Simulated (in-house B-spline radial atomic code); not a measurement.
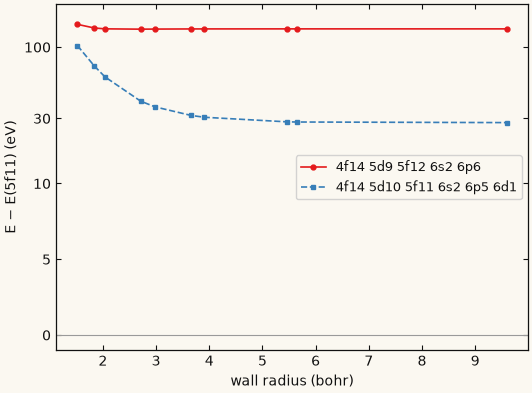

Es²⁺ (Z = 99, 97 electrons) in the configuration [Rn] 5f11 (open shells shared over both j by 2j + 1). It is put inside a hard spherical wall of varying radius. Computed with an in-house B-spline radial code: Dirac-Hartree-Fock, average of configuration, Fermi nucleus, hard spherical wall, basis-set limit. The plot shows the energy of other fillings against the starting one at the same radius, on a scale that is linear within ±10 eV and logarithmic beyond.

**Does confinement change the order of these fillings?**

Against 5f11: 4f14 5d9 5f12 6s2 6p6 lies 136.1 eV above it at 9.59 bohr and never crosses it, ending at 146.9 eV at 1.52 bohr; 4f14 5d10 5f11 6s2 6p5 6d1 lies 28.0 eV above it at 9.59 bohr and never crosses it, ending at 102.6 eV at 1.52 bohr. At the tightest wall the lowest of the fillings run is 5f11; others weren't tried.

Cost: 30 timed runs behind this needed 0.85 to 1.4 s of wall time each (median 1 s), on one thread (processor not recorded).
